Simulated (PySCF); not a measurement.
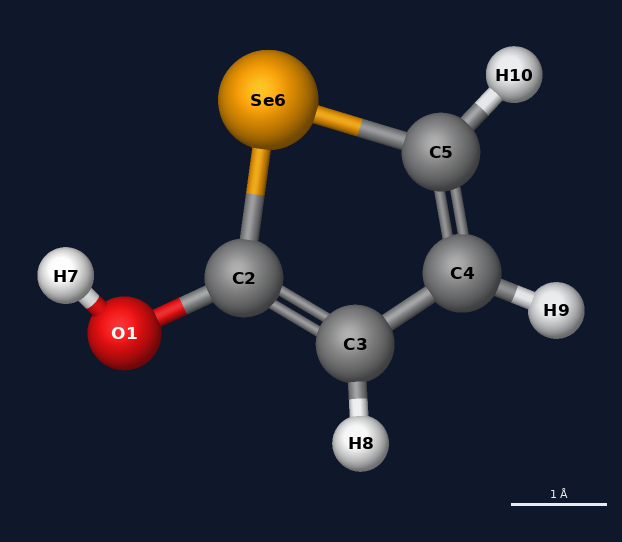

Numbered structure. Geometry: a frame of a GFN2-xTB molecular-dynamics simulation, not a minimum.

What are the angles C2–O1–H7, O1–C2–C3, O1–C2–Se6, C3–C2–Se6, C2–C3–C4, C2–C3–H8, C4–C3–H8, C3–C4–C5, C3–C4–H9, C5–C4–H9, C4–C5–Se6, C4–C5–H10, Se6–C5–H10, C2–Se6–C5?

| angle | degrees |
| --- | --- |
| C2–O1–H7 | 109.7 |
| O1–C2–C3 | 124.3 |
| O1–C2–Se6 | 122.7 |
| C3–C2–Se6 | 112.9 |
| C2–C3–C4 | 115.3 |
| C2–C3–H8 | 124.0 |
| C4–C3–H8 | 120.6 |
| C3–C4–C5 | 113.3 |
| C3–C4–H9 | 125.0 |
| C5–C4–H9 | 121.6 |
| C4–C5–Se6 | 116.7 |
| C4–C5–H10 | 126.2 |
| Se6–C5–H10 | 116.5 |
| C2–Se6–C5 | 81.0 |

Time and hardware: the PBE0/pcSseg-1 NMR shielding run behind this (10 atoms in its input) took 40 s (wall time) on one thread (processor not recorded).
